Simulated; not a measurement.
# Sr on Pt(111): change of the work function, part 2 of 4

How does Sr on the fcc site change the work function of Pt(111) as the layer fills?

Plane-wave DFT, LDA, built-in PAW (the session's first sound run).

So far, work function, upper face (eV): step 2 (the clean slab) 6.02.

## 3. The covered slab, k-mesh 4×4×1, coverage 0.111 ML

System of this step: Sr/Pt(111). The cell holds 37 atoms: 36 Pt and 1 Sr. Its edges and angles: a = 8.316 Å, b = 8.316 Å, c = 27.789 Å, α = 90.0°, β = 90.0°, γ = 60.0°. Vacuum lies along c.

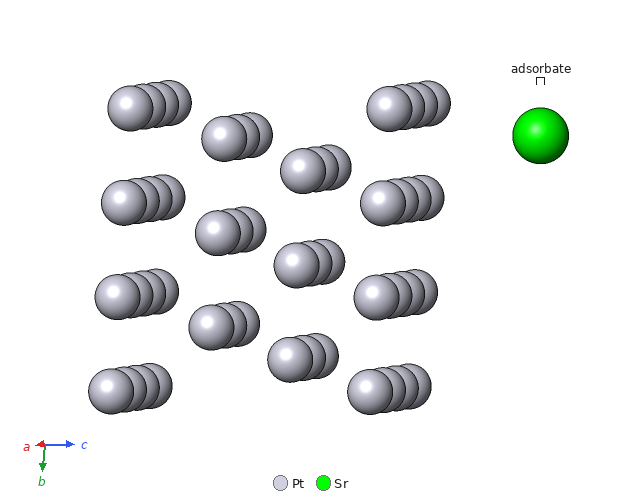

The cell of this step (platinum light grey, strontium green). Some periodic images of atoms are drawn too.

The clean slab as it ended is repeated in the plane and the adsorbate is set on one face; the cell's size fixes the coverage, and the k-mesh shrinks with it to keep the sampling density about even. Adsorbate and upper layers relax, since the dipole depends on the height.

File input.yaml:

```yaml
crystal:
  lattice:
    - [8.3155757468, 1.0e-10, 0.0]
    - [4.1577878733, 7.2014998438, 0.0]
    - [0.0, 0.0, 27.788718791]
  atoms:
    - { symbol: Pt, position: [0.0, 0.0, 0.3238724343] }
    - { symbol: Pt, position: [0.1111111111, 0.1111111111, 0.4053160256] }
    - { symbol: Pt, position: [0.2222222222, 0.2222222222, 0.4846691231] }
    - { symbol: Pt, position: [0.0, 0.0, 0.5651065766] }
    - { symbol: Pt, position: [0.0, 0.3333333333, 0.3238724343] }
    - { symbol: Pt, position: [0.1111111111, 0.4444444444, 0.4053160256] }
    - { symbol: Pt, position: [0.2222222222, 0.5555555556, 0.4846691231] }
    - { symbol: Pt, position: [0.0, 0.3333333333, 0.5651065766] }
    - { symbol: Pt, position: [0.0, 0.6666666667, 0.3238724343] }
    - { symbol: Pt, position: [0.1111111111, 0.7777777778, 0.4053160256] }
    - { symbol: Pt, position: [0.2222222222, 0.8888888889, 0.4846691231] }
    - { symbol: Pt, position: [0.0, 0.6666666667, 0.5651065766] }
    - { symbol: Pt, position: [0.3333333333, 0.0, 0.3238724343] }
    - { symbol: Pt, position: [0.4444444444, 0.1111111111, 0.4053160256] }
    - { symbol: Pt, position: [0.5555555556, 0.2222222222, 0.4846691231] }
    - { symbol: Pt, position: [0.3333333333, 0.0, 0.5651065766] }
    - { symbol: Pt, position: [0.3333333333, 0.3333333333, 0.3238724343] }
    - { symbol: Pt, position: [0.4444444444, 0.4444444444, 0.4053160256] }
    - { symbol: Pt, position: [0.5555555556, 0.5555555556, 0.4846691231] }
    - { symbol: Pt, position: [0.3333333333, 0.3333333333, 0.5651065766] }
    - { symbol: Pt, position: [0.3333333333, 0.6666666667, 0.3238724343] }
    - { symbol: Pt, position: [0.4444444444, 0.7777777778, 0.4053160256] }
    - { symbol: Pt, position: [0.5555555556, 0.8888888889, 0.4846691231] }
    - { symbol: Pt, position: [0.3333333333, 0.6666666667, 0.5651065766] }
    - { symbol: Pt, position: [0.6666666667, 0.0, 0.3238724343] }
    - { symbol: Pt, position: [0.7777777778, 0.1111111111, 0.4053160256] }
    - { symbol: Pt, position: [0.8888888889, 0.2222222222, 0.4846691231] }
    - { symbol: Pt, position: [0.6666666667, 0.0, 0.5651065766] }
    - { symbol: Pt, position: [0.6666666667, 0.3333333333, 0.3238724343] }
    - { symbol: Pt, position: [0.7777777778, 0.4444444444, 0.4053160256] }
    - { symbol: Pt, position: [0.8888888889, 0.5555555556, 0.4846691231] }
    - { symbol: Pt, position: [0.6666666667, 0.3333333333, 0.5651065766] }
    - { symbol: Pt, position: [0.6666666667, 0.6666666667, 0.3238724343] }
    - { symbol: Pt, position: [0.7777777778, 0.7777777778, 0.4053160256] }
    - { symbol: Pt, position: [0.8888888889, 0.8888888889, 0.4846691231] }
    - { symbol: Pt, position: [0.6666666667, 0.6666666667, 0.5651065766] }
    - { symbol: Sr, position: [0.1111111111, 0.1111111111, 0.6761275657] }
kpoints:
  mp_grid: { grid: [4, 4, 1] }
hamiltonian:
  xc: lda
scf:
  occupations: { method: fermi_dirac, width: 0.1 }
  convergence: { dr2_threshold: 1.0e-08 }
efield:
  axis: 3
  dipole_correction: true
  ramp_position: 0.97
  ramp_width: 0.06
relax:
  f_tol: 0.02
  max_steps: 60
  constraints:
    - { sites: [0, 1, 4, 5, 8, 9, 12, 13, 16, 17, 20, 21, 24, 25, 28, 29, 32, 33] }
output:
  bader: true
  write_potential: true
  write_density: true
  volumetric_format: npy
```

The run is started by

```sh
> dft run input.yaml --threads 4 --pin off --max-ram 12288MiB --backend cpu --events-out ev --progress --plain --runs-dir out
```

Numbers of over 12 decimals in the logs are rounded to 6 here.

The log of the run:

```text
[...]
Crystal: 37 atoms, lattice volume = 1664.117 Å³
Basis set: ecut = 420 eV, 32493 PW (Γ)
Bands: 395, of which v1, the nominal top of the filled ones, is band 329 counted from 1 (328 counted from 0)
Symmetry: 6 space group operations
[...]
k-points: 4 of 16 (time reversal used)
[...]
SCF iter   1: F=—  HF=-444251.775951 eV  |F-HF|=—  |Δ(HF+E_count)|=         —  Δρ=9.49e-3  dr2=1.79e1  ethr=1.77e-3  p=1.012 e·Å  D=1.10e-1 V/Å  ΔV_dip=-3.06 eV  dr2_dipole=4.05e0  V_vac-E_F(+/−)=2.36/5.42 eV  ⟨swp⟩=7.8  Hψ=7016  notcnv=0  defer=45
[...]
SCF iter  13: F=-444251.465872 eV  HF=-444251.465872 eV  |F-HF|=6.98e-10  |Δ(HF+E_count)|=   4.19e-9  Δρ=2.82e-7  dr2=3.25e-9  ethr=1.52e-12  p=1.153 e·Å  D=1.25e-1 V/Å  ΔV_dip=-3.48 eV  dr2_dipole=1.30e-10  V_vac-E_F(+/−)=2.53/6.01 eV  ⟨swp⟩=9.8  Hψ=10731  notcnv=0
SCF 1 converged in 13 iterations: F = -444251.465872 eV  dr2 = 3.25e-9
[...]
relax step   1: F+E_penalty+E_count = -444251.46587216 eV  Δ(F+E_penalty+E_count) = +0.000e0 eV  max|allowed force component| = 2.528e0 eV/Å  Δτ_max = 0.0000 Å  (13 SCF iters, accepted)
[...]
SCF iter  12: F=-444252.046440 eV  HF=-444252.046440 eV  |F-HF|=1.46e-9  |Δ(HF+E_count)|=   1.63e-9  Δρ=2.23e-7  dr2=1.75e-9  ethr=1.52e-12  p=1.216 e·Å  D=1.32e-1 V/Å  ΔV_dip=-3.68 eV  dr2_dipole=4.27e-11  V_vac-E_F(+/−)=2.34/6.01 eV  ⟨swp⟩=9.8  Hψ=10377  notcnv=0
SCF 2 converged in 12 iterations: F = -444252.046440 eV  dr2 = 1.75e-9
[...]
relax step   2: F+E_penalty+E_count = -444252.04643981 eV  Δ(F+E_penalty+E_count) = -5.806e-1 eV  max|allowed force component| = 2.509e0 eV/Å  Δτ_max = 0.1979 Å  (12 SCF iters, accepted)
SCF iter   1: F=—  HF=-444252.575599 eV  |F-HF|=—  |Δ(HF+E_count)|=         —  Δρ=2.29e-3  dr2=3.56e-1  ethr=3.83e-4  p=1.216 e·Å  D=1.32e-1 V/Å  ΔV_dip=-3.68 eV  dr2_dipole=7.24e-2  V_vac-E_F(+/−)=2.35/6.02 eV  ⟨swp⟩=8.5  Hψ=5022  notcnv=0  defer=116
[...]
SCF iter  12: F=-444252.544241 eV  HF=-444252.544241 eV  |F-HF|=1.57e-9  |Δ(HF+E_count)|=   1.63e-9  Δρ=2.19e-7  dr2=2.04e-9  ethr=1.52e-12  p=1.245 e·Å  D=1.35e-1 V/Å  ΔV_dip=-3.76 eV  dr2_dipole=3.18e-11  V_vac-E_F(+/−)=2.25/6.01 eV  ⟨swp⟩=10.0  Hψ=10735  notcnv=0
SCF 3 converged in 12 iterations: F = -444252.544241 eV  dr2 = 2.04e-9
relax step   3: F+E_penalty+E_count = -444252.54424101 eV  Δ(F+E_penalty+E_count) = -4.978e-1 eV  max|allowed force component| = 2.007e0 eV/Å  Δτ_max = 0.1921 Å  (12 SCF iters, accepted)
[...]
relax step   4: F+E_penalty+E_count = -444252.84601776 eV  Δ(F+E_penalty+E_count) = -3.018e-1 eV  max|allowed force component| = 7.432e-1 eV/Å  Δτ_max = 0.1982 Å  (13 SCF iters, accepted)
[...]
relax step   5: F+E_penalty+E_count = -444252.90894037 eV  Δ(F+E_penalty+E_count) = -6.292e-2 eV  max|allowed force component| = 2.249e-1 eV/Å  Δτ_max = 0.1601 Å  (13 SCF iters, accepted)
[...]
relax step   6: F+E_penalty+E_count = -444252.92138540 eV  Δ(F+E_penalty+E_count) = -1.245e-2 eV  max|allowed force component| = 1.030e-1 eV/Å  Δτ_max = 0.0281 Å  (11 SCF iters, accepted)
SCF iter   1: F=—  HF=-444252.923733 eV  |F-HF|=—  |Δ(HF+E_count)|=         —  Δρ=1.94e-4  dr2=2.58e-3  ethr=1.54e-6  p=1.121 e·Å  D=1.22e-1 V/Å  ΔV_dip=-3.39 eV  dr2_dipole=6.31e-4  V_vac-E_F(+/−)=2.61/6.00 eV  ⟨swp⟩=3.0  Hψ=3454  notcnv=0  defer=123
[...]
SCF iter   9: F=-444252.922013 eV  HF=-444252.922013 eV  |F-HF|=8.73e-10  |Δ(HF+E_count)|=  6.98e-10  Δρ=2.75e-7  dr2=3.57e-9  ethr=1.52e-12  p=1.114 e·Å  D=1.21e-1 V/Å  ΔV_dip=-3.37 eV  dr2_dipole=1.13e-10  V_vac-E_F(+/−)=2.63/6.00 eV  ⟨swp⟩=10.0  Hψ=10920  notcnv=0
SCF 7 converged in 9 iterations: F = -444252.922013 eV  dr2 = 3.57e-9
relax step   7: F+E_penalty+E_count = -444252.92201346 eV  Δ(F+E_penalty+E_count) = -6.281e-4 eV  max|allowed force component| = 1.041e-2 eV/Å  Δτ_max = 0.0112 Å  (9 SCF iters, accepted)
NSCF: frozen V_eff on 4 k-points
[...]
SCF converged after 9 iterations
Free energy (F): -444252.922013 eV
[...]
Internal energy: -444251.026756 eV  (E = F + TS)
E sigma→0 (E₀):  -444251.974385 eV
Entropy (-TS):   -1.895258 eV (-51.223 meV/atom)
Fermi energy:    4.872555 eV
Dipole field:    D = 0.121141 V/Å  (p = 1.114074 e·Å, saw-weighted, corrected)
Work function:   Φ+ = 2.6336 eV   Φ− = 5.9999 eV
[...]
--- Forces (eV/Å), atoms counted from 1 ---
  atom   1  Pt     0.00987915     0.00570373     0.18218547
  atom   2  Pt    -0.00000000     0.00000000    -0.09084614
  atom   3  Pt    -0.00033329    -0.00019243    -0.00042338
  atom   4  Pt    -0.00530052    -0.00306026    -0.00233211
  atom   5  Pt     0.00000000    -0.01140746     0.18218547
  atom   6  Pt     0.02739183     0.01459540    -0.16322273
  atom   7  Pt    -0.00040036     0.00023115    -0.00068236
  atom   8  Pt    -0.00000000     0.00612051    -0.00233211
  atom   9  Pt    -0.00025150     0.00014520     0.18530320
  atom  10  Pt     0.00105593    -0.03101973    -0.16322273
  atom  11  Pt    -0.00000000     0.00038485    -0.00042338
  atom  12  Pt     0.00050042    -0.00028892     0.00234217
  atom  13  Pt    -0.00987915     0.00570373     0.18218547
  atom  14  Pt     0.02633591     0.01642432    -0.16322273
  atom  15  Pt     0.00000000    -0.00046229    -0.00068236
  atom  16  Pt     0.00530052    -0.00306026    -0.00233211
  atom  17  Pt    -0.00237642    -0.00137202     0.19584608
  atom  18  Pt    -0.00000000     0.00000000    -0.09635128
  atom  19  Pt     0.00040036     0.00023115    -0.00068236
  atom  20  Pt     0.00040998     0.00023670    -0.00131926
  atom  21  Pt    -0.00000000     0.00274405     0.19584608
  atom  22  Pt    -0.00105593    -0.03101973    -0.16322273
  atom  23  Pt     0.00055446    -0.00032012    -0.00115340
  atom  24  Pt     0.00000000    -0.00047341    -0.00131926
  atom  25  Pt     0.00000000    -0.00029040     0.18530320
  atom  26  Pt    -0.02633591     0.01642432    -0.16322273
  atom  27  Pt     0.00033329    -0.00019243    -0.00042338
  atom  28  Pt    -0.00000000     0.00057784     0.00234217
  atom  29  Pt     0.00237642    -0.00137202     0.19584608
  atom  30  Pt    -0.02739183     0.01459540    -0.16322273
  atom  31  Pt    -0.00000000     0.00064024    -0.00115340
  atom  32  Pt    -0.00040998     0.00023670    -0.00131926
  atom  33  Pt     0.00025150     0.00014520     0.18530320
  atom  34  Pt    -0.00000000     0.00000000    -0.52302718
  atom  35  Pt    -0.00055446    -0.00032012    -0.00115340
  atom  36  Pt    -0.00050042    -0.00028892     0.00234217
  atom  37  Sr     0.00000000     0.00000000     0.01041197
  max |Σ_I F_I| component: 1.50e-4 eV/Å
--- Band table (eV) ---
  k-point 0: bands = [... 325 lower, 4.4628, 4.4628, 4.4684, 4.4684, 4.4749, 4.5136, 4.5136, 4.5758, ... 62 higher]
  k-point 1: bands = [... 325 lower, 4.6718, 4.6772, 4.7691, 4.7774, 4.8601, 4.9260, 4.9366, 4.9432, ... 62 higher]
  k-point 2: bands = [... 325 lower, 4.8544, 4.8690, 4.8728, 4.8936, 4.9071, 4.9244, 5.1281, 5.1509, ... 62 higher]
  k-point 3: bands = [... 325 lower, 4.7397, 4.8838, 4.9318, 4.9425, 4.9512, 4.9600, 5.0027, 5.0237, ... 62 higher]
--- Relaxed structure (7 steps of the walk, 7 accepted, 0 SCFs on fresh bases) ---
  F+E_penalty+E_count = -444252.92201346 eV   max|allowed force component| = 1.041e-2 eV/Å
  atoms:
    - { symbol: Pt, position: [1.1111113280699723e-11, 1.1111113280699722e-11, 0.323872] }
    - { symbol: Pt, position: [0.111111, 0.111111, 0.405316] }
    - { symbol: Pt, position: [0.222243, 0.222243, 0.485145] }
    - { symbol: Pt, position: [-0.00235442, -0.00235442, 0.566007] }
    - { symbol: Pt, position: [1.1111139786024182e-11, 0.333333, 0.323872] }
    - { symbol: Pt, position: [0.111111, 0.444444, 0.405316] }
    - { symbol: Pt, position: [0.222690, 0.555322, 0.485293] }
    - { symbol: Pt, position: [-0.00235442, 0.338042, 0.566007] }
    - { symbol: Pt, position: [-2.2222224060897133e-11, 0.666667, 0.323872] }
    - { symbol: Pt, position: [0.111111, 0.777778, 0.405316] }
    - { symbol: Pt, position: [0.222243, 0.888847, 0.485145] }
    - { symbol: Pt, position: [-0.000429966, 0.666882, 0.565816] }
    - { symbol: Pt, position: [0.333333, 1.111111328069972e-11, 0.323872] }
    - { symbol: Pt, position: [0.444444, 0.111111, 0.405316] }
    - { symbol: Pt, position: [0.555322, 0.222690, 0.485293] }
    - { symbol: Pt, position: [0.338042, -0.00235442, 0.566007] }
    - { symbol: Pt, position: [0.333333, 0.333333, 0.323872] }
    - { symbol: Pt, position: [0.444444, 0.444444, 0.405316] }
    - { symbol: Pt, position: [0.555322, 0.555322, 0.485293] }
    - { symbol: Pt, position: [0.333453, 0.333453, 0.566513] }
    - { symbol: Pt, position: [0.333333, 0.666667, 0.323872] }
    - { symbol: Pt, position: [0.444444, 0.777778, 0.405316] }
    - { symbol: Pt, position: [0.556390, 0.888472, 0.484546] }
    - { symbol: Pt, position: [0.333453, 0.666427, 0.566513] }
    - { symbol: Pt, position: [0.666667, -2.2222204306928902e-11, 0.323872] }
    - { symbol: Pt, position: [0.777778, 0.111111, 0.405316] }
    - { symbol: Pt, position: [0.888847, 0.222243, 0.485145] }
    - { symbol: Pt, position: [0.666882, -0.000429966, 0.565816] }
    - { symbol: Pt, position: [0.666667, 0.333333, 0.323872] }
    - { symbol: Pt, position: [0.777778, 0.444444, 0.405316] }
    - { symbol: Pt, position: [0.888472, 0.556390, 0.484546] }
    - { symbol: Pt, position: [0.666427, 0.333453, 0.566513] }
    - { symbol: Pt, position: [0.666667, 0.666667, 0.323872] }
    - { symbol: Pt, position: [0.777778, 0.777778, 0.405316] }
    - { symbol: Pt, position: [0.888472, 0.888472, 0.484546] }
    - { symbol: Pt, position: [0.666882, 0.666882, 0.565816] }
    - { symbol: Sr, position: [0.111111, 0.111111, 0.649301] }
--- Bader charges: 37 sites ---
  site symbol  charge [e]  shift [e]
     0     Pt     -0.0482     0.0000
     1     Pt      0.0480     0.0000
     2     Pt      0.0307     0.0000
     3     Pt     -0.3073     0.0000
     4     Pt     -0.0482     0.0000
     5     Pt      0.0468     0.0000
     6     Pt      0.0437     0.0000
     7     Pt     -0.3073     0.0000
     8     Pt     -0.0473     0.0000
     9     Pt      0.0468     0.0000
    10     Pt      0.0307     0.0000
    11     Pt     -0.0996     0.0000
    12     Pt     -0.0482     0.0000
    13     Pt      0.0468     0.0000
    14     Pt      0.0437     0.0000
    15     Pt     -0.3073     0.0000
    16     Pt     -0.0494     0.0000
    17     Pt      0.0472     0.0000
    18     Pt      0.0437     0.0000
    19     Pt     -0.1340     0.0000
    20     Pt     -0.0494     0.0000
    21     Pt      0.0468     0.0000
    22     Pt      0.0361     0.0000
    23     Pt     -0.1340     0.0000
    24     Pt     -0.0473     0.0000
    25     Pt      0.0468     0.0000
    26     Pt      0.0307     0.0000
    27     Pt     -0.0996     0.0000
    28     Pt     -0.0494     0.0000
    29     Pt      0.0468     0.0000
    30     Pt      0.0362     0.0000
    31     Pt     -0.1340     0.0000
    32     Pt     -0.0473     0.0000
    33     Pt      0.0501     0.0000
    34     Pt      0.0361     0.0000
    35     Pt     -0.0996     0.0000
    36     Sr      1.2996     0.0001
  estimated error of the sums over rays = 5.2e-4 e
```

Wall time 22 min (4 threads of Arm Neoverse V1, shared host); peak memory 8.6 GiB.

Relaxation path:

| step | energy less that of the first step (eV) | largest force component (eV/Å) |
| --- | --- | --- |
| 1 | 0.0000 | 2.5276 |
| 2 | -0.5806 | 2.5088 |
| 3 | -1.0784 | 2.0067 |
| 4 | -1.3801 | 0.7432 |
| 5 | -1.4431 | 0.2249 |
| 6 | -1.4555 | 0.1030 |
| 7 | -1.4561 | 0.0104 |

Forces are held to the 6 operations that the run works with; a distortion that breaks them can't arise in this run.

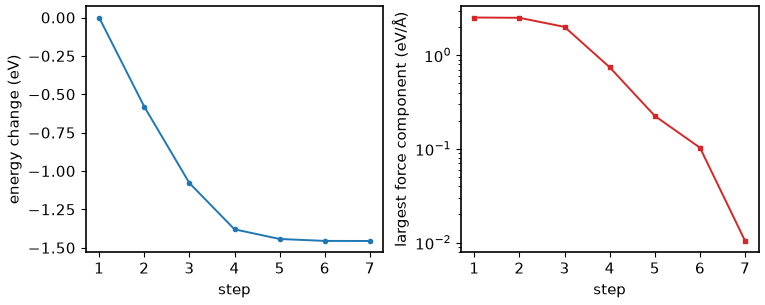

Energy and largest force along the relaxation.

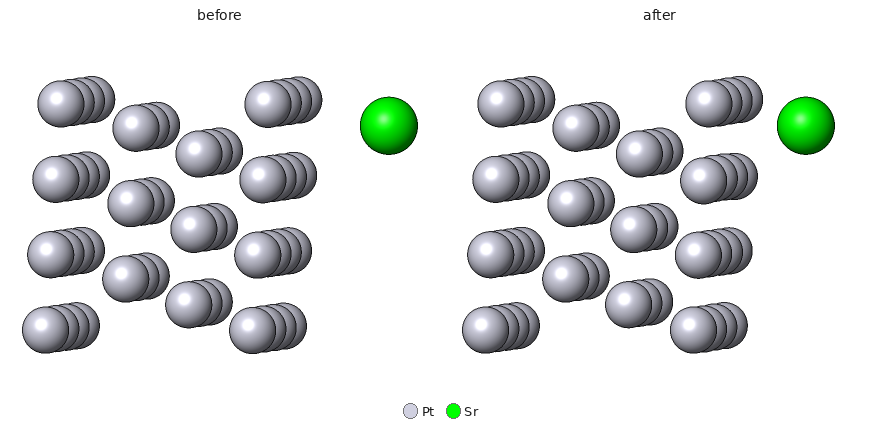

The structure before and after the relaxation, drawn at the same scale.

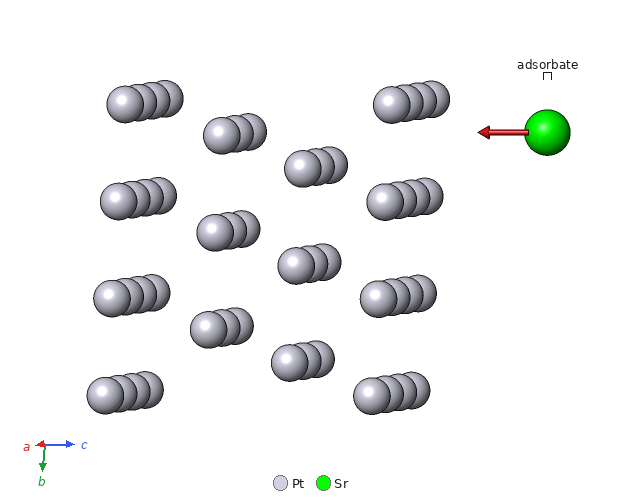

Displacements in the relaxation, exaggerated; the longest in the cell stands for 0.75 Å. Some periodic images of atoms are drawn too.

The atoms that moved most (Å):

| atom | dx | dy | dz | length |
| --- | --- | --- | --- | --- |
| Sr37 | 0.000 | 0.000 | -0.745 | 0.745 |
| Pt16 | 0.029 | -0.017 | 0.025 | 0.042 |
| Pt4 | -0.029 | -0.017 | 0.025 | 0.042 |
| Pt8 | 0.000 | 0.034 | 0.025 | 0.042 |
| Pt20 | 0.001 | 0.001 | 0.039 | 0.039 |
| Pt24 | 0.000 | -0.002 | 0.039 | 0.039 |
| Pt32 | -0.001 | 0.001 | 0.039 | 0.039 |
| Pt36 | 0.003 | 0.002 | 0.020 | 0.020 |

The relaxed structure:

```
Pt Sr
1.0
     8.31558    0.00000    0.00000
     4.15779    7.20150    0.00000
     0.00000    0.00000   27.78872
Pt Sr
36 1
Direct
  0.00000 0.00000 0.32387
  0.11111 0.11111 0.40532
  0.22224 0.22224 0.48515
  0.99765 0.99765 0.56601
  0.00000 0.33333 0.32387
  0.11111 0.44444 0.40532
  0.22269 0.55532 0.48529
  0.99765 0.33804 0.56601
  0.00000 0.66667 0.32387
  0.11111 0.77778 0.40532
  0.22224 0.88885 0.48515
  0.99957 0.66688 0.56582
  0.33333 0.00000 0.32387
  0.44444 0.11111 0.40532
  0.55532 0.22269 0.48529
  0.33804 0.99765 0.56601
  0.33333 0.33333 0.32387
  0.44444 0.44444 0.40532
  0.55532 0.55532 0.48529
  0.33345 0.33345 0.56651
  0.33333 0.66667 0.32387
  0.44444 0.77778 0.40532
  0.55639 0.88847 0.48455
  0.33345 0.66643 0.56651
  0.66667 0.00000 0.32387
  0.77778 0.11111 0.40532
  0.88885 0.22224 0.48515
  0.66688 0.99957 0.56582
  0.66667 0.33333 0.32387
  0.77778 0.44444 0.40532
  0.88847 0.55639 0.48455
  0.66643 0.33345 0.56651
  0.66667 0.66667 0.32387
  0.77778 0.77778 0.40532
  0.88847 0.88847 0.48455
  0.66688 0.66688 0.56582
  0.11111 0.11111 0.64930
```

This step gave:

| Quantity | Value |
| --- | --- |
| energy at zero smearing | -444251.9744 eV |
| work function, upper face | 2.634 eV |
| work function, lower face | 6.000 eV |
| dipole along the normal | 1.114 e·Å |
| step between the vacuum levels | -3.366 eV |

Running mean over 2.263 Å of the planar mean; the ramp of the sawtooth is left out. Table of electron's electrostatic potential energy less the Fermi level by z:

| z (Å) | electron's electrostatic potential energy less the Fermi level (eV) |
| --- | --- |
| 4 | 6.00 |
| 6 | 5.94 |
| 8 | -4.72 |
| 10 | -11.9 |
| 12 | -12.6 |
| 14 | -12.1 |
| 16 | -11.1 |
| 18 | 1.49 |
| 20 | 2.53 |
| 22 | 2.63 |
| 24 | 2.63 |

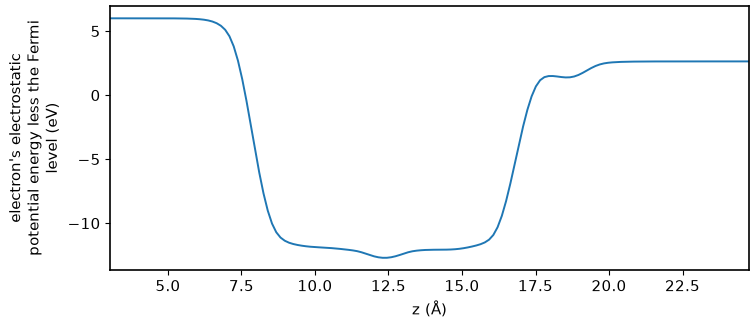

Electron's electrostatic potential energy less the Fermi level against z.

The relaxation took 7 steps and lowered the energy by 1.5 eV; the largest force on the free atoms ends at 0.010 eV/Å.

The covered face has 2.63 eV, -3.38 eV against the clean one; the bare back face has moved by -0.03 eV, a measure of how thin the slab is.

(Continued in part 3 of 4.)

[Logs are printed without paths, hosts, clocks, repeated set-up lines and the standing remarks that a program may print on its own settings, such as how far it seeks lower states.]

[Hosts, paths, dates, database ids (printed as entryN), source tags and the programs' standing remarks are cut or masked in the printed files.]

[Maps of the electrostatic potential energy from the program leave out the sawtooth potential of an applied field or a dipole correction, so their vacuum need not be flat; planar profiles and work functions include it.]
